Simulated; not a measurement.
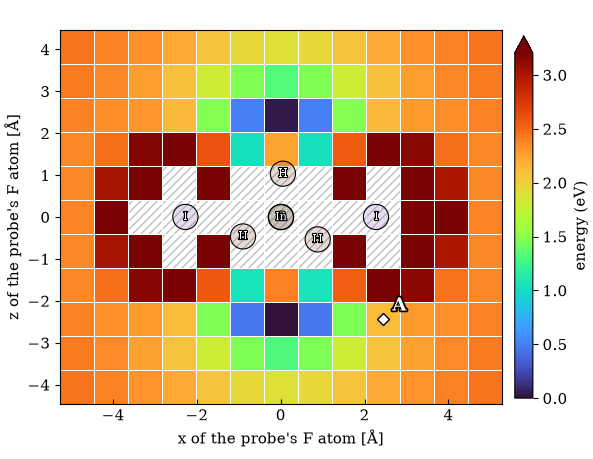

CH₃I₂In (SMILES [CH3][In]([I])[I]) with the probe F-. The probe is moved over the plane through the molecule's long axis and the normal of its main plane. First axis: x of the probe's F atom. Second axis: z of the probe's F atom. Nothing is relaxed (molecule and probe rigid). The scan uses a 13 × 11 grid. At 18 points there is no value (left out of the scan, as a rule where atoms come close). Points are written as (first, second). Energies are in eV, from the lowest grid point. Energies and slopes of some neighbouring points disagree (a jump in structure or state, or too coarse a mesh). Method: RHF/def2-SVPD.

Drawn: one coloured cell a grid point, labelled circles for the molecule's atoms, projected on the plane, one colour for all values above the top of the scale, hatched blanks where no value was computed, the point A.

**Which way does the force act at A, and how strong is it?**

A, at (2.43 Å, −2.43 Å), is not a stationary point. The computed force is 0.67 eV/Å in the plane, pointing down and left in the picture (components −0.45 and −0.50 eV/Å).

Time and hardware: the run behind this (8 atoms in its input) took 29 min (wall time) on one thread of Arm Neoverse V2. Command: `dft run input.yaml --threads 1 --pin off --max-ram 2560MiB --backend cpu --events-out ev --progress --plain --runs-dir out`. The host was shared with other jobs. The program was a development build.
